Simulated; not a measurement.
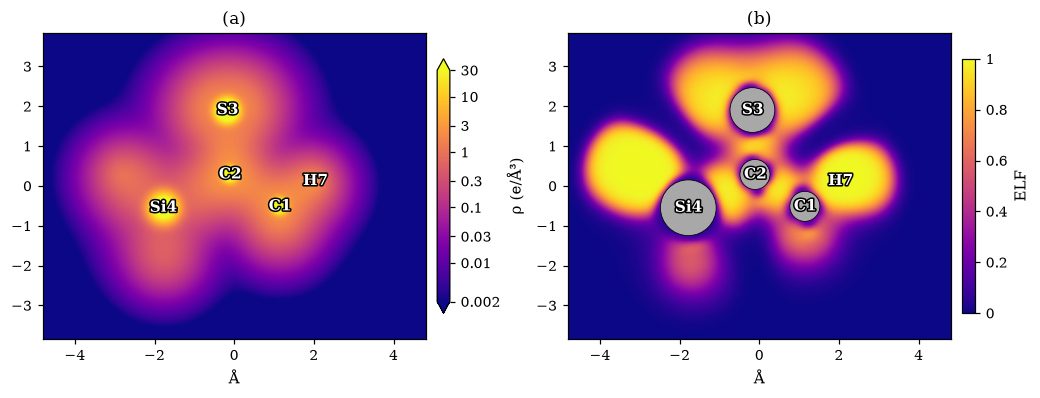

*C$_{2}$H$_{4}$ClFSSi (SMILES CC(=S)[SiH](F)Cl). (a) total electron density; (b) ELF on the plane of atoms C1, C2 and S3. Grey discs cover the atomic cores in the ELF map.*

Geometry: PBE0-D4/def2-TZVP.

All numbers below come from RKS PBE0-D4/def2-TZVPP.

```xyz
10

C    -0.3874   -1.2148    0.7606
C     0.6229   -0.2580    0.2393
S     2.1961   -0.2740    0.6200
Si    0.1228    1.1381   -0.9025
F    -0.9460    0.6024   -1.9571
Cl   -0.7905    2.5782    0.2215
H     0.0611   -1.9539    1.4246
H    -0.8880   -1.7177   -0.0744
H    -1.1720   -0.6670    1.2957
H     1.2642    1.7155   -1.6247
```

> What does the map show?

The section cuts through C, S, Si and H sites. C–C (1.49 Å): ρ is about 1.8 e/Å³ halfway; the ELF peaks at about 0.95 between the atoms, as expected for localised, covalent bonding. C–S (1.62 Å): the density is about 1.7 e/Å³ at the midpoint; the ELF peaks at about 0.90 between the atoms; localised, covalent bonding. C–Si (1.87 Å): ρ at the midpoint is about 1 e/Å³; the ELF peaks at about 1 between the atoms; a shared electron pair. C–H (1.09 Å): ρ is about 2 e/Å³ halfway; the ELF climbs to about 1 towards the hydrogen, as it does in any bond to H (an ordinary covalent bond to hydrogen). The ELF also peaks beside S3, away from the bonds: lone-pair regions.

Cost: the PBE0-D4/def2-TZVPP single point behind this (10 atoms in its input) took 14 s of wall time on 4 threads (processor not recorded). Command: `dft run in.yaml --threads 4 --pin off --events-out ev --progress --plain --max-ram 10444MiB`. The program was a development build.
